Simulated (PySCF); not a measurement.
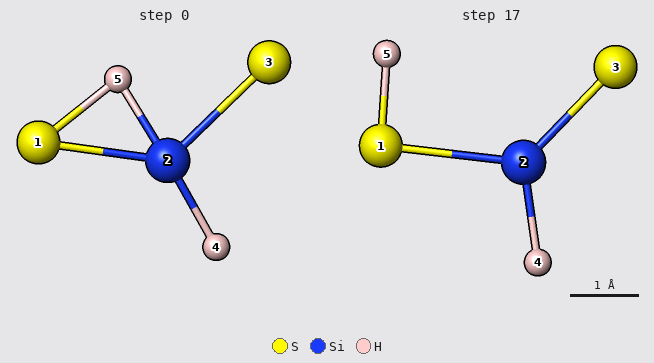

The structure of SiH₂S₂ before (left) and after (right) a relaxation, at one scale.

The picture is a ball-and-stick view, seen face on.

Method: RKS PBE-D4/def2-SVP, density fitting (PySCF). 

Question: Describe what moved and what it gained.

Answer: H5 moves most after the best rigid fit: 0.95 Å. Largest moves by element: H 0.95 Å, Si 0.43 Å, S 0.30 Å. Some distances before and after: Si2–H5 1.420 → 2.588 Å, S1–Si2 1.938 → 2.130 Å, S1–H5 1.529 → 1.366 Å, Si2–S3 2.096 → 1.965 Å. Bonds break, among them: Si2–H5 (1.42 → 2.59 Å). Bond angles that change, for instance: Si2–S1–H5 46.5° → 92.9°, S3–Si2–H4 104.9° → 128.0°, S1–Si2–H4 127.4° → 104.7°. Over 17 geometry steps the energy falls by 221.3 kJ/mol.

The PySCF run behind this (5 atoms in its input) needed 1.7 min (wall time) on 2 threads of virtual AMD Turin. The host was shared with other jobs, which can slow a run.
